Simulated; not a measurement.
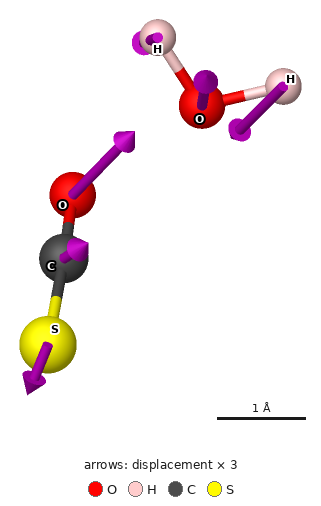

This is a relaxation of CH₂O₂S (coarse preliminary run). The starting structure is drawn; purple arrows show the displacements, 3 times their true length. The two geometries are superimposed by the best rigid fit.

Style: ball-and-stick. Shown from a free direction.

Theory: RKS PBE-D4/def2-SVP. Set-up: force threshold 0.03 eV/Å; at most 250 steps.

### What happened in the run?

The atom that moves furthest after the best rigid fit is an H atom (0.49 Å). Largest moves by element: H 0.49 Å, O 0.48 Å, S 0.24 Å, C 0.19 Å. Near-neighbour distances that change, for instance: C–S 1.536 → 1.571 Å, C–O 1.154 → 1.176 Å, H–O 0.961 → 0.975 Å. Bond angles that change, for instance: H–O–H 107.2° → 101.4°. The energy falls by 3.30 kcal/mol in 10 accepted moves (13 points after the start). The largest force component goes from 2 to 0.03 eV/Å. The line search rejected the trial steps at points 2, 5, 11 of the run, counted from 0. The forces were under the threshold at step 10 (counted from 0), but the run went on from there. The run took 5.5 s on 4 threads of Arm Neoverse V2, on a shared host.

Limits of the set-up: the start holds two separate molecules, 2.8 Å apart at their closest, whose relative position is a soft coordinate.
